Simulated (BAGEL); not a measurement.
**C2H8Si (SMILES CC[SiH3]) at RI-MP2/6-31G(d) (density fitting with qzvpp-jkfit, spherical functions)**

Aim: the energy change on altering one bond length of C2H8Si at RI-MP2/6-31G* (density fitting with qzvpp-jkfit, spherical functions), from 2 runs. 

The calculation is run with BAGEL 1.2.2.

1 further run of the same task is left out (set aside as unsound or not needed).

### 1 The structure to begin with

C2H8Si has 11 atoms, charge 0, and is taken as a singlet. SMILES: `CC[SiH3]`. The shape is that of a PBE0-D4/def2-TZVP optimisation.

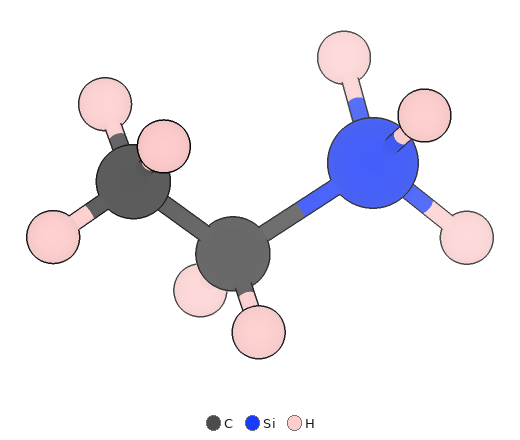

The structure, seen from a chosen angle (carbon dark grey, silicon blue, hydrogen pink).

### 2 The energy at RI-MP2/6-31G(d) (density fitting with qzvpp-jkfit, spherical functions)

Contents of input.json:

```json
{ "bagel" : [

{
  "title" : "molecule",
  "basis" : "6-31gs.json",
  "df_basis" : "qzvpp-jkfit",
  "angstrom" : "true",
  "geometry" : [
    { "atom" : "C", "xyz" : [      -0.823500,       1.066900,      -0.423600 ] },
    { "atom" : "C", "xyz" : [      -0.543200,      -0.415600,      -0.195700 ] },
    { "atom" : "Si", "xyz" : [       1.152600,      -0.749700,       0.534600 ] },
    { "atom" : "H", "xyz" : [      -1.817400,       1.227700,      -0.849000 ] },
    { "atom" : "H", "xyz" : [      -0.097100,       1.509100,      -1.110400 ] },
    { "atom" : "H", "xyz" : [      -0.771600,       1.630900,       0.511400 ] },
    { "atom" : "H", "xyz" : [      -0.623600,      -0.969900,      -1.137000 ] },
    { "atom" : "H", "xyz" : [      -1.293700,      -0.848800,       0.474400 ] },
    { "atom" : "H", "xyz" : [       1.294200,      -0.066500,       1.850500 ] },
    { "atom" : "H", "xyz" : [       2.217400,      -0.232700,      -0.369400 ] },
    { "atom" : "H", "xyz" : [       1.371100,      -2.208500,       0.734800 ] }
  ]
},

{ "title" : "hf" },

{ "title" : "mp2", "ncore" : 7 }

]}
```

The basis set 6-31G* is read from a file made from the Basis Set Exchange's data (not shown).

On the command line:

```sh
BAGEL_NUM_THREADS=1 BAGEL input.json > input.out
```

The log of the run:

```text
* using 1 threads per process

  ===============================================================
  ===============================================================

  *** Geometry ***

  { "atom" : "C", "xyz" : [     -1.556189,      2.016149,     -0.800488 ] },
  { "atom" : "C", "xyz" : [     -1.026499,     -0.785370,     -0.369819 ] },
  { "atom" : "Si", "xyz" : [      2.178098,     -1.416728,      1.010248 ] },
  { "atom" : "H", "xyz" : [     -3.434388,      2.320017,     -1.604377 ] },
  { "atom" : "H", "xyz" : [     -0.183492,      2.851786,     -2.098352 ] },
  { "atom" : "H", "xyz" : [     -1.458113,      3.081954,      0.966406 ] },
  { "atom" : "H", "xyz" : [     -1.178433,     -1.832845,     -2.148619 ] },
  { "atom" : "H", "xyz" : [     -2.444739,     -1.604000,      0.896486 ] },
  { "atom" : "H", "xyz" : [      2.445684,     -0.125667,      3.496938 ] },
  { "atom" : "H", "xyz" : [      4.190279,     -0.439739,     -0.698065 ] },
  { "atom" : "H", "xyz" : [      2.591003,     -4.173460,      1.388571 ] },

  Number of auxiliary basis functions:      422

  Since a DF basis is specified, we compute 2- and 3-index integrals:
    o Being stored without compression. Storage requirement is 0.013 GB

  Number of basis functions:       62
  Number of electrons      :       34

    * METHOD: MOLECULE                             0.17

  *** RHF ***

  === Nuclear Repulsion ===
   112.7315755573

      * DIIS with orbital gradients will be used.

  === RHF iteration (6-31gs.json) ===
      0       -369.21564352          0.01589959           0.03
      1       -369.28910426          0.00589622           0.03
      2       -369.29986933          0.00182577           0.03
      3       -369.30098809          0.00013990           0.03
      4       -369.30099902          0.00004734           0.03
      5       -369.30100004          0.00000966           0.03
      6       -369.30100010          0.00000262           0.03
      7       -369.30100011          0.00000082           0.03
      8       -369.30100011          0.00000015           0.03
      9       -369.30100011          0.00000005           0.03
     10       -369.30100011          0.00000002           0.03
     11       -369.30100011          0.00000000           0.03
    * SCF iteration converged.

    * Permanent dipole moment:
           (    0.286435,    -0.034957,     0.121835) a.u.

    * METHOD: HF                                   0.44

  *** RHF ***

  === Nuclear Repulsion ===
   112.7315755573

      * DIIS with orbital gradients will be used.

  === RHF iteration (6-31gs.json) ===
      0       -369.30100011          0.00000000           0.03
    * SCF iteration converged.

    * Permanent dipole moment:
           (    0.286435,    -0.034957,     0.121835) a.u.

  === DF-MP2 calculation ===

    * freezing 7 orbitals
    * 3-index integral transformation done
    * assembly done

      MP2 correlation energy:   -0.3413951524      0.02

      MP2 total energy:       -369.6423952606

    * METHOD: MP2                                  0.09

  ===============================================================
```

Wall time 0.83 s (1 thread of Arm Neoverse V1, shared host).

### 3 The distorted shape at the same level

Contents of job.json:

```json
{ "bagel" : [

{
  "title" : "molecule",
  "basis" : "6-31gs.json",
  "df_basis" : "qzvpp-jkfit",
  "angstrom" : "true",
  "geometry" : [
    { "atom" : "C", "xyz" : [      -0.894296,       0.725322,      -1.081509 ] },
    { "atom" : "C", "xyz" : [      -0.613996,      -0.757178,      -0.853609 ] },
    { "atom" : "Si", "xyz" : [       1.081804,      -1.091278,      -0.123309 ] },
    { "atom" : "H", "xyz" : [      -1.888196,       0.886122,      -1.506909 ] },
    { "atom" : "H", "xyz" : [      -0.167896,       1.167522,      -1.768309 ] },
    { "atom" : "H", "xyz" : [      -0.842396,       1.289322,      -0.146509 ] },
    { "atom" : "H", "xyz" : [      -0.694396,      -1.311478,      -1.794909 ] },
    { "atom" : "H", "xyz" : [      -1.364496,      -1.190378,      -0.183509 ] },
    { "atom" : "H", "xyz" : [       1.294200,      -0.066500,       1.850500 ] },
    { "atom" : "H", "xyz" : [       2.146604,      -0.574278,      -1.027309 ] },
    { "atom" : "H", "xyz" : [       1.300304,      -2.550078,       0.076891 ] }
  ]
},

{ "title" : "hf" },

{ "title" : "mp2", "ncore" : 7 }

]}
```

The basis set 6-31G* is read from a file made from the Basis Set Exchange's data (not shown).

On the command line:

```sh
BAGEL_NUM_THREADS=1 BAGEL job.json > job.out
```

The log of the run:

```text
* using 1 threads per process

  ===============================================================
  ===============================================================

  *** Geometry ***

  { "atom" : "C", "xyz" : [     -1.689975,      1.370660,     -2.043756 ] },
  { "atom" : "C", "xyz" : [     -1.160284,     -1.430859,     -1.613087 ] },
  { "atom" : "Si", "xyz" : [      2.044313,     -2.062217,     -0.233020 ] },
  { "atom" : "H", "xyz" : [     -3.568173,      1.674528,     -2.847645 ] },
  { "atom" : "H", "xyz" : [     -0.317277,      2.206297,     -3.341620 ] },
  { "atom" : "H", "xyz" : [     -1.591898,      2.436465,     -0.276862 ] },
  { "atom" : "H", "xyz" : [     -1.312218,     -2.478334,     -3.391886 ] },
  { "atom" : "H", "xyz" : [     -2.578524,     -2.249488,     -0.346782 ] },
  { "atom" : "H", "xyz" : [      2.445684,     -0.125667,      3.496938 ] },
  { "atom" : "H", "xyz" : [      4.056494,     -1.085228,     -1.941333 ] },
  { "atom" : "H", "xyz" : [      2.457218,     -4.818949,      0.145303 ] },

  Number of auxiliary basis functions:      422

  Since a DF basis is specified, we compute 2- and 3-index integrals:
    o Being stored without compression. Storage requirement is 0.013 GB

  Number of basis functions:       62
  Number of electrons      :       34

    * METHOD: MOLECULE                             0.16

  *** RHF ***

  === Nuclear Repulsion ===
   110.5775931752

      * DIIS with orbital gradients will be used.

  === RHF iteration (6-31gs.json) ===
      0       -369.13320972          0.01567797           0.03
      1       -369.20756470          0.00582081           0.03
      2       -369.21812669          0.00177328           0.03
      3       -369.21921423          0.00015693           0.03
      4       -369.21922711          0.00005074           0.03
      5       -369.21922838          0.00001058           0.03
      6       -369.21922844          0.00000300           0.03
      7       -369.21922845          0.00000096           0.03
      8       -369.21922845          0.00000020           0.03
      9       -369.21922845          0.00000006           0.03
     10       -369.21922845          0.00000002           0.03
     11       -369.21922845          0.00000000           0.03
    * SCF iteration converged.

    * Permanent dipole moment:
           (    0.403716,     0.233474,     0.714907) a.u.

    * METHOD: HF                                   0.45

  *** RHF ***

  === Nuclear Repulsion ===
   110.5775931752

      * DIIS with orbital gradients will be used.

  === RHF iteration (6-31gs.json) ===
      0       -369.21922845          0.00000000           0.03
    * SCF iteration converged.

    * Permanent dipole moment:
           (    0.403716,     0.233474,     0.714907) a.u.

  === DF-MP2 calculation ===

    * freezing 7 orbitals
    * 3-index integral transformation done
    * assembly done

      MP2 correlation energy:   -0.3480752635      0.02

      MP2 total energy:       -369.5673037130

    * METHOD: MP2                                  0.09

  ===============================================================
```

Run time: 0.83 s. Hardware: 1 thread of Arm Neoverse V1, shared host.

### 4 Summary of results

Level: RI-MP2/6-31G* (density fitting with qzvpp-jkfit, spherical functions), 7 core orbitals frozen.

```
                                                          quantity          value
                                         first shape: total energy  -369.64240 Eh
          first shape: correlation energy (7 core orbitals frozen)     -341.4 mEh
                                     distorted shape: total energy  -369.56730 Eh
      distorted shape: correlation energy (7 core orbitals frozen)     -348.1 mEh
energy change with the Si3–H9 bond stretched from 1.489 to 2.234 Å       2.043 eV
```

In words: One bond (distorted shape) is far stretched, which a spin-restricted single reference describes badly; perturbation theory on it can break down and give far too much correlation. With the Si3–H9 bond stretched from 1.489 to 2.234 Å the energy rises by 2.04 eV (47 kcal/mol). The first shape isn't relaxed at this level, so the change isn't measured from a minimum. A restricted reference can't describe the breaking bond well at this length.
